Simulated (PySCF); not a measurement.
# C₄H₄AlCl: what the fields show

Input

```
{"job": {"kind": "nmr", "xc": "PBE0", "basis": "pcSseg-1"}, "charge": 0, "multiplicity": 1}
C      2.679451     1.025435     0.648652
C      1.795227     0.264697     0.325407
Al     0.448080    -1.023630    -0.232610
Cl     1.066849    -2.764932    -1.064418
C     -1.465445    -0.602748     0.027355
C     -1.805144     0.560041     0.581548
H      3.441834     1.696284     0.935812
H     -2.270695    -1.283256    -0.259357
H     -1.050772     1.272275     0.885833
H     -2.830503     0.860488     0.758012
```

Command:

```sh
OMP_NUM_THREADS=1 python probes_run.py task.json out
```

Geometry: GFN2-xTB.

The calculation used PySCF, PBE0/pcSseg-1, SCF density, gas phase, non-relativistic.

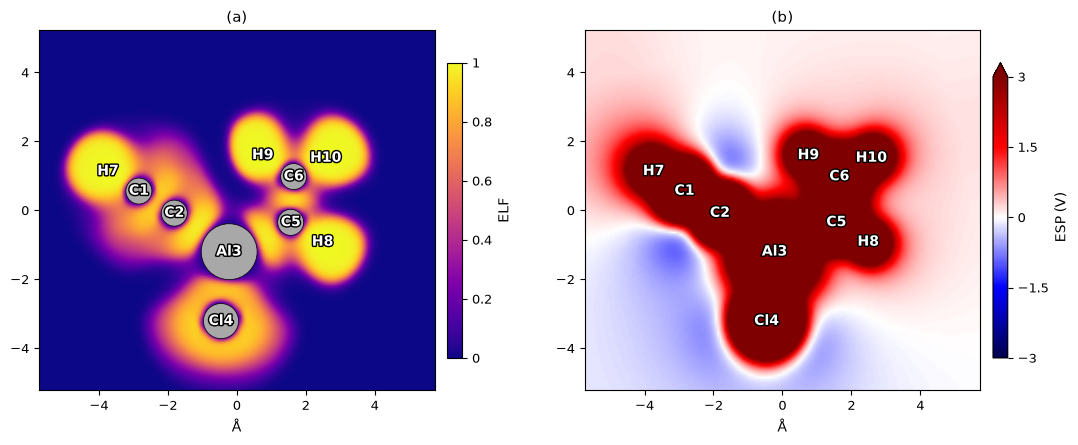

Figure 1. (a) electron localisation function; (b) molecular electrostatic potential on the molecular plane. Grey discs cover the atomic cores in the ELF map.

> Read the bonding off the picture.

The plane passes through C, Al, Cl and H nuclei. C–C (1.21 Å): the ELF peaks at about 0.85 between the atoms; a short, multiple covalent bond. C–Al (1.95 Å): the ELF peaks at about 0.95 between the atoms, as expected for a shared but strongly polarised pair. Al–Cl (2.03 Å): the ELF peaks at about 0.85 in the valence shell of Cl, 0.9 Å from its nucleus, and is about 0.80 at the midpoint. C–H (1.06 Å): the ELF climbs to about 1 towards the hydrogen, as it does in any bond to H: a covalent bond by its length. C–C (1.33 Å): the ELF peaks at about 0.95 between the atoms (a multiple bond). The ELF also peaks beside Cl4, away from the bonds: lone-pair regions. In this plane, outside the dense part of the molecule, the potential is most negative (−0.9 V) near C2.

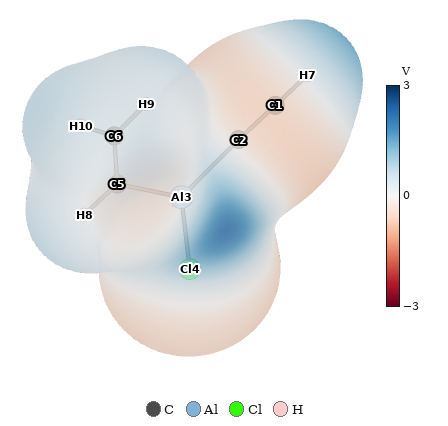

Figure 2. The electrostatic potential painted on the density surface at 0.001 e/bohr³, seen at a tilt; the colour scale runs from red (negative) to blue (positive).

> Where is the surface potential most negative and most positive?

The most negative region (about −0.7 V) lies over C1 and C2, the most positive (about +2.1 V) over Al3.

> How polar is the molecule by this calculation?

Its dipole moment is 1.85 D.

Time and hardware: the PBE0/pcSseg-1 NMR shielding run behind this (10 atoms in its input) took 29 s of wall time on one thread of Arm Neoverse N1, with a peak memory of 0.65 GiB. The host was shared with other jobs, which can slow a run.
